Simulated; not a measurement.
# Mn (hcp type): how the settings move a single-point run

Aim: see which settings change the result for Mn (hcp type), by how much, and at what cost.

Method: reference: DFT, PBE, all-electron PAW with datasets made for the crystal, scalar-relativistic.

1 further run of the same task is left out (it didn't finish).

## (1) The starting structure

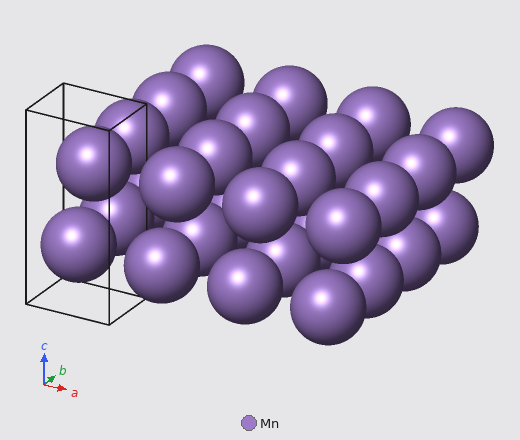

Start, viewed slightly off an axis; manganese light purple. 4×4×1 cells are drawn.

Coordinates:

```cif
data_structure
_symmetry_space_group_name_H-M 'P 1'
_symmetry_Int_Tables_number 1
_cell_length_a 2.4836
_cell_length_b 2.4836
_cell_length_c 4.0133
_cell_angle_alpha 90.000
_cell_angle_beta 90.000
_cell_angle_gamma 120.000
_cell_volume 21.44
loop_
_atom_site_label
_atom_site_type_symbol
_atom_site_fract_x
_atom_site_fract_y
_atom_site_fract_z
_atom_site_occupancy
Mn1 Mn 0.33333 0.66667 0.25000 1
Mn2 Mn 0.66667 0.33333 0.75000 1
```

## (2) The reference run

File input.yaml:

```yaml
crystal:
  lattice:
    - [2.4836384221, 0.0, 0.0]
    - [-1.2418192111, 2.1508939674, 0.0]
    - [0.0, 0.0, 4.0133491772]
  atoms:
    - { symbol: Mn, position: [0.3333333333, 0.6666666667, 0.25], spin: 3.0 }
    - { symbol: Mn, position: [0.6666666667, 0.3333333333, 0.75], spin: 3.0 }
magnetization:
  spin_polarized: true
kpoints:
  mp_grid: { grid: [17, 17, 9] }
scf:
  occupations: { method: fermi_dirac, width: 0.1 }
hamiltonian:
  xc: pbe
  pseudopotentials: { kind: all_electron, datasets: crystal }
output:
  forces: true
  stress: true
  eigenvalues: true
```

On the command line:

```
dft run input.yaml --threads 1 --pin off --max-ram 3072MiB --backend cpu --events-out ev --progress --plain --runs-dir out
```

Excerpt of the output:

```text
[...]
Basis set: ecut = 320 eV, 287 PW (Γ), exchange–correlation on 30×30×48 points (8 copies of the dense FFT grid, shifted against one another)
[...]
Magnetic group: BNS 194.263 (UNI 1493), of the structure as read, at distance tolerance 2.8e-5 Å
k-points: 165 of 2601
[...]
SCF iter   1: F=—  HF=-63056.300343 eV  |F-HF|=—  |Δ(HF+E_count)|=         —  Δρ=1.30e-2 (↑1.30e-2 ↓1.30e-2)  dr2=4.57e-2  dr2_m=1.05e-12  M=-0.000 μB ∫|m|=0.000 μB  β_m=0.30  ethr=1.29e-4  ⟨swp⟩=3.3  Hψ=41276  notcnv=0
preconditioner: auto → none  [metal: Δε(μ)=0.015 eV  Ē_g=7.485 eV  σ=0.100 eV  W_gap=0.04  n_scr=2 (ndim 8)  ℏωp=30.0 eV  f_vac=0.000  D(μ)=2.82/eV (n_scr^D=36)]
SCF iter   2: F=—  HF=-63056.244563 eV  |F-HF|=—  |Δ(HF+E_count)|=   5.58e-2  Δρ=1.23e-2 (↑1.23e-2 ↓1.23e-2)  dr2=5.71e-2  dr2_m=8.67e-13  M=-0.000 μB ∫|m|=0.000 μB  β_m=0.49  ethr=1.29e-4  ⟨swp⟩=3.0  Hψ=15726  notcnv=0
[...]
SCF iter   6: F=—  HF=-63056.220080 eV  |F-HF|=—  |Δ(HF+E_count)|=   1.27e-4  Δρ=3.15e-5 (↑3.15e-5 ↓3.15e-5)  dr2=6.15e-7  dr2_m=7.16e-14  M=-0.000 μB ∫|m|=0.000 μB  β_m=0.85  ethr=2.33e-7  ⟨swp⟩=2.3  Hψ=12706  notcnv=0
SCF iter   7: F=-63056.220081 eV  HF=-63056.220081 eV  |F-HF|=1.04e-8  |Δ(HF+E_count)|=   3.69e-8  Δρ=5.67e-6 (↑5.67e-6 ↓5.65e-6)  dr2=2.14e-8  dr2_m=3.03e-14  M=-0.000 μB ∫|m|=0.000 μB  ethr=2.05e-9  ⟨swp⟩=3.0  Hψ=14938  notcnv=0
[...]
SCF converged after 7 iterations
Magnetization: -0.0000 μB (15.0000 up, 15.0000 down)
[...]
Free energy (F): -63056.220080 eV
[...]
E sigma→0 (E₀):  -63056.173236 eV
[...]
Fermi energy:    20.592906 eV
[...]
  P = ⅓ Tr σ = -0.0110 GPa (-0.110 kbar)
[...]
```

It took 89 s on 1 thread of Arm Neoverse V2, shared host; peak memory 0.91 GiB.

## (3) Changing settings: occupations.method gaussian, xc r2scan, dispersion d4

input.yaml, as its differences from that of step 2:

```diff
@@ -13,6 +13,7 @@
 scf:
-  occupations: { method: fermi_dirac, width: 0.1 }
+  occupations: { method: gaussian, width: 0.1 }
 hamiltonian:
-  xc: pbe
+  xc: r2scan
   pseudopotentials: { kind: all_electron, datasets: crystal }
+  dispersion: d4
 output:
```

On the command line:

```
dft run input.yaml --threads 1 --pin off --max-ram 3072MiB --backend cpu --events-out ev --progress --plain --runs-dir out
```

What it wrote (excerpt; [...] marks lines left out):

```text
[...]
Pseudopotentials: kind: all_electron
Pseudopotential: Mn, paw, valence charge 15, recommended cutoff 320 eV (normal), Koelling and Harmon's equation, gaussian nucleus
Functional definition: r2SCAN
[...]
a search for the magnetic state begins, with frozen cores and fixed partial waves. It gives no result and prints no iterations
the search for the magnetic state of this step took 37 SCF iterations with frozen cores. Its end is the start on the spheres
Crystal: 2 atoms, lattice volume = 21.439 Å³
Basis set: ecut = 320 eV, 287 PW (Γ), exchange–correlation on 60×60×96 points (27 copies of the dense FFT grid, shifted against one another)
Bands: 22, of which v1, the nominal top of the filled ones, is band 15 counted from 1 (14 counted from 0)
Symmetry: 12 space group operations
k-points: 165 of 2601 (time reversal used)
[...]
Starting moments: Σ|m| = 6 μB on 2 of 2 sites; this step starts from the density that it was given
[...]
SCF iter   1: F=—  HF=-63067.788534 eV  |F-HF|=—  |Δ(HF+E_count)|=         —  Δρ=1.20e-2 (↑1.20e-2 ↓1.20e-2)  dr2=3.77e-2  dr2_τ=1.47e-3  dr2_m=4.47e-3  M=-0.000 μB ∫|m|=3.556 μB  β_m=0.30  ethr=8.71e-5  ⟨swp⟩=3.3  Hψ=43029  notcnv=0
[...]
SCF iter  13: F=-63067.785190 eV  HF=-63067.785190 eV  |F-HF|=1.72e-8  |Δ(HF+E_count)|=   1.25e-7  Δρ=5.90e-6 (↑5.90e-6 ↓5.84e-6)  dr2=3.46e-9  dr2_τ=2.46e-12  dr2_m=4.51e-9  M=-0.000 μB ∫|m|=3.592 μB  ethr=4.76e-11  ⟨swp⟩=3.0  Hψ=16082  notcnv=0
WARN: the starting moments were not kept: 1 of 2 ended reversed and 1 kept their direction, counting a site from 0.1 of the cell's largest site moment. The largest reversed, site 1 (counted from 0, in the order of the report's site_moments_mub), started with +3.0 μB and closes at -1.7e0 [...]
this state was not tested for a lower state beside it, because the mixer in use, unlike msr1, does not test its closes by its own steps (another_mixer; see scf.mixing.algorithm and scf.lower_state_search)
SCF converged after 13 iterations
Magnetization: -0.0000 μB (15.0000 up, 15.0000 down)
Absolute magnetization: 3.5924 μB (∫|ρ↑−ρ↓|)
Spin contamination: 1.2659 ħ² per cell (⟨S²⟩ above its minimum at these occupations)
Per-site moments (μB) at R_I (Å): [(1.721311860759249, 1.0173705334358816), (-1.721314540316414, 1.0173705334358816)]
Free energy (F): -63067.785188 eV
[...]
E sigma→0 (E₀):  -63067.780152 eV
Entropy (-TS):   -0.010072 eV (-5.036 meV/atom)
Past the cutoff: the bands carry plane waves up to 2.50 times it, of which those up to 1.5 times it add -0.001583 eV an atom, each by itself; the spheres take 0.000621 eV an atom off the energy for waves past 2.50 times it
Past the cutoffs: a stress includes 0.0049 GPa for waves and charges beyond them, in addition to the slope of what the spheres take
In the spheres:  the bands' charges fall short by 1.9e-6 e at most (sound up to 1e-3)
Fermi energy:    20.681791 eV
[...]
  The terms above E_closure are by the made datasets' own strengths, without shells solved beside the bands.
--- Forces (eV/Å), atoms counted from 1 ---
  atom   1  Mn     0.00000000    -0.00000000     0.00000000
  atom   2  Mn     0.00000000     0.00000000     0.00000000
[...]
--- Stress (GPa, compression-positive) ---
        5.676329      -0.000000       0.000000
       -0.000000       5.676329       0.000000
        0.000000       0.000000      14.105420
  P = ⅓ Tr σ = 8.4860 GPa (84.860 kbar)
--- Band table (eV; the first three rows and the last of 330) ---
[... band rows left out ...]
[...]
```

Run time: 3.5 min. Hardware: 1 thread of Arm Neoverse V2, shared host; peak memory 1.6 GiB.

Total energies don't compare across a change of functional; the pressure goes from 0.0 to 8.5 GPa and the absolute moment goes from 0.00 to 3.59 μB. The smearing and dispersion term changed too. Cost: 13 SCF cycles against 7, 3.5 min against 89 s.

## (4) All runs together

| run | ending | energy change | pressure (GPa) | abs. moment (μB) | force (eV/Å) | cycles | time |
| --- | --- | --- | --- | --- | --- | --- | --- |
| reference | converged | - | 0.0 | 0.00 | 0.00 | 7 | 89 s |
| 1: occupations.method gaussian, xc r2scan, dispersion d4 | converged | not comparable | 8.5 | 3.59 | 0.00 | 13 | 3.5 min |

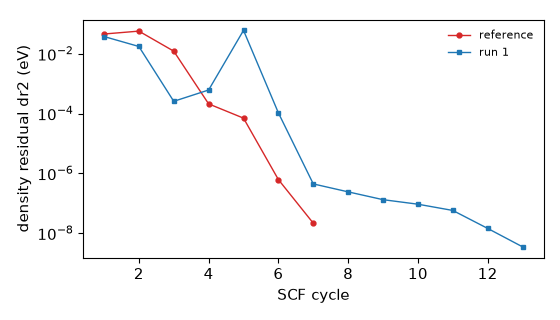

Residual by cycle in the longest SCF loop of each run; runs are numbered as in the table.

What this shows: A change of functional puts the total energy on another scale; the pressure goes from 0.0 to 8.5 GPa and the absolute moment goes from 0.00 to 3.59 μB. The smearing and dispersion term changed too. Cost: 13 SCF cycles against 7, 3.5 min against 89 s.
